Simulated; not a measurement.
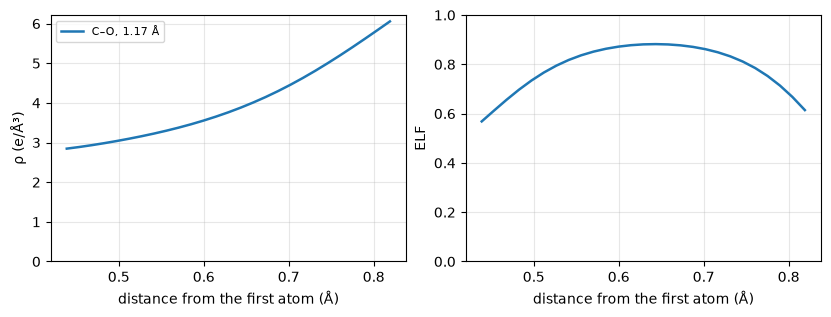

*CO. Electron density and electron localisation function along straight lines between neighbouring atoms. The curves leave out the atomic cores.*

Theory: UKS BLYP-D4/6-31G.

```yaml
atoms:
  - { symbol: C, position_ang: [0.4999, -0.1615, 0.2575] }
  - { symbol: O, position_ang: [-0.4999, 0.1615, -0.2575] }
```

Q: What can be read from the curves?

A: C–O (1.17 Å): ρ at the midpoint is about 3.5 e/Å³; the ELF peaks at about 0.90 between the atoms: a short, multiple covalent bond.

The BLYP-D4/6-31G relaxation behind this (2 atoms in its input) took 1.5 s on one thread (processor not recorded). The program was a development build.
